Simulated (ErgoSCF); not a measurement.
# BClF (SMILES F[B]Cl) at UBHandH/6-31G(d) (Cartesian functions)

Aim: the vertical doublet–quartet gap of BClF at UBHandH/6-31G* (Cartesian functions), from 2 runs. 

The results are computed with ErgoSCF 3.8.

2 further runs of the same task are left out: 2 set aside as unsound or not needed.

## Step 1: Starting point

The species is BClF (3 atoms), meant as a doublet with charge 0. SMILES: `F[B]Cl`. The shape is that of a GFN2-xTB optimisation.

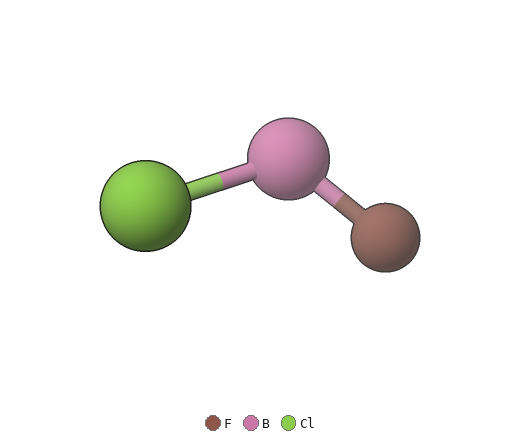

The structure, seen from a chosen angle (fluorine brown, boron pink, chlorine green).

## Step 2: A single-point energy at UBHandH/6-31G(d) (Cartesian functions)

mol.xyz

```xyz
3

F      0.525930     1.064250     0.395700
B     -0.391190     0.306940    -0.178100
Cl    -0.134740    -1.371190    -0.217610
```

The basis set 6-31G* is read from a file made from the Basis Set Exchange's data (not shown).

Run with:

```
$ ergo -m mol.xyz -e 'set_nthreads("env")' -e 'basis = "6-31G*"' -e 'scf.max_number_of_iterations = 100' -e 'XC.type = "LMG"' -e 'tmpdir = "."' -e 'use_6_d_functions = 1' -e 'scf.output_mulliken_pop = 1' -e 'spin_polarization = 1' -e 'run "BHandH"'
```

The program printed:

```text
[...]
INMA  use_6_d_functions := 1
[...]
INSC Energy   1 =       -296.46924881129
[...]
INDE PURIFICATION CONVERGED after 52 iterations
[...]
INDE PURIFICATION CONVERGED after 47 iterations
[...]
INDE PURIFICATION CONVERGED after 32 iterations
[...]
INDE E(LUMO) - E(HOMO) <=          0.44701568965 =         12.16391664715 eV
[...]
INSC Energy  21 =       -583.10104214046  ( diff     -0.000000000006366 )
[...]
RESC CONVERGED after  21 iterations.
RESC FINAL ENERGY:       -583.10104214046
RESC FINAL <S2> =          0.75161667175
[...]
INSC SCF: dipole_moment_x [atomic units] =      -0.11658094
INSC SCF: dipole_moment_y [atomic units] =       0.03745346
INSC SCF: dipole_moment_z [atomic units] =      -0.05879015
[...]
```

It took 13 s on 1 thread of Intel Xeon 6975P-C (Granite Rapids), shared host; peak memory 0.26 GiB.

## Step 3: The quartet, same level

input.xyz

```xyz
3

F      0.525930     1.064250     0.395700
B     -0.391190     0.306940    -0.178100
Cl    -0.134740    -1.371190    -0.217610
```

The basis set 6-31G* is read from a file made from the Basis Set Exchange's data (not shown).

Run with:

```
$ ergo -m input.xyz -e 'set_nthreads(1)' -e 'scf.output_mulliken_pop = 1' -e 'basis = "6-31G*"' -e 'tmpdir = "."' -e 'scf.max_number_of_iterations = 100' -e 'XC.type = "LMG"' -e 'spin_polarization = 3' -e 'use_6_d_functions = 1' -e 'run "BHandH"'
```

The program printed:

```text
[...]
INMA  use_6_d_functions := 1
[...]
INSC Energy   1 =       -296.53685406899
[...]
INDE PURIFICATION CONVERGED after 31 iterations
[...]
INDE PURIFICATION CONVERGED after 47 iterations
[...]
INDE PURIFICATION CONVERGED after 34 iterations
[...]
INDE E(LUMO) - E(HOMO) <=          0.22543522904 =          6.13440512026 eV
[...]
INSC Energy  29 =       -582.83067310437  ( diff     -0.000000000272394 )
[...]
RESC CONVERGED after  29 iterations.
RESC FINAL ENERGY:       -582.83067310437
RESC FINAL <S2> =          3.75448400616
[...]
INSC SCF: dipole_moment_x [atomic units] =       0.13270841
INSC SCF: dipole_moment_y [atomic units] =      -1.46175044
INSC SCF: dipole_moment_z [atomic units] =      -0.08324718
[...]
```

It took 16 s on 1 thread of Intel Xeon 6975P-C (Granite Rapids), shared host; peak memory 0.26 GiB.

## Step 4: Summary of results

At UBHandH/6-31G* (Cartesian functions):

| quantity | value |
| --- | --- |
| doublet: total energy | -583.10104 Eh |
| doublet: dipole moment | 0.35 D |
| doublet: ⟨S²⟩ | 0.752 |
| quartet: total energy | -582.83067 Eh |
| quartet: dipole moment | 3.74 D |
| quartet: ⟨S²⟩ | 3.754 |
| vertical energy of the quartet above the doublet | 7.357 eV |

What this shows: At this shape the quartet lies 7.36 eV (710 kJ/mol) above the doublet. Mulliken charges (doublet) run from -0.21 on F1 to +0.31 on B2.
